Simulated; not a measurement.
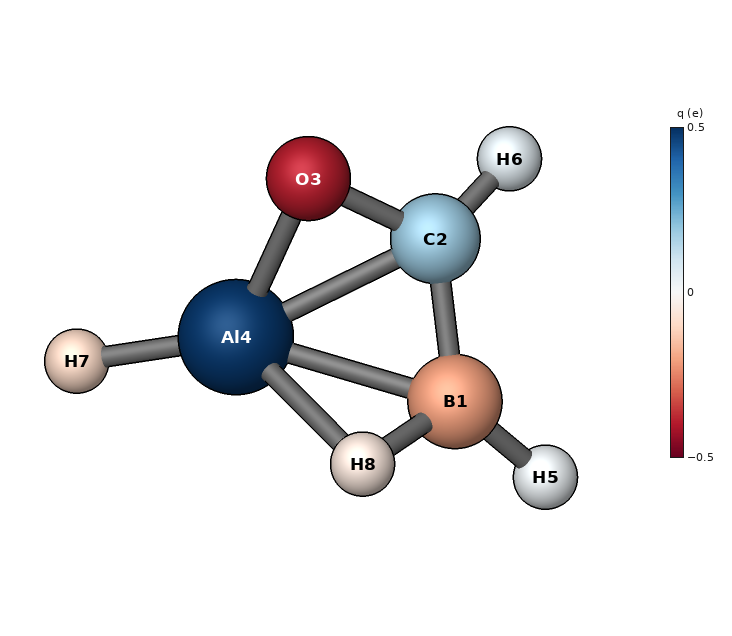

Atoms are coloured by their Mulliken charges. Computed geometry: PBE-D4/def2-SVP optimisation. No frequency run is at hand to confirm it as a minimum. Level of theory: RKS PBE-D4/def2-SVP.

Which atom carries the highest charge (most positive or least negative)?

Answer. Al4 (0.48 e).

And the lowest?

Answer. O3 (−0.39 e).

List the Mulliken charges.

```tsv
atom	value (e)
B1	−0.20
C2	0.18
O3	−0.39
Al4	0.48
H5	0.03
H6	0.05
H7	−0.09
H8	−0.05
```

Mulliken values depend strongly on the basis set and can even reverse the polarity of a bond.

Time and hardware: the run behind this (8 atoms in its input) took 27 s of wall time on 2 threads of Arm Neoverse V2. The host was shared, so the time is rough. The program was a development build.
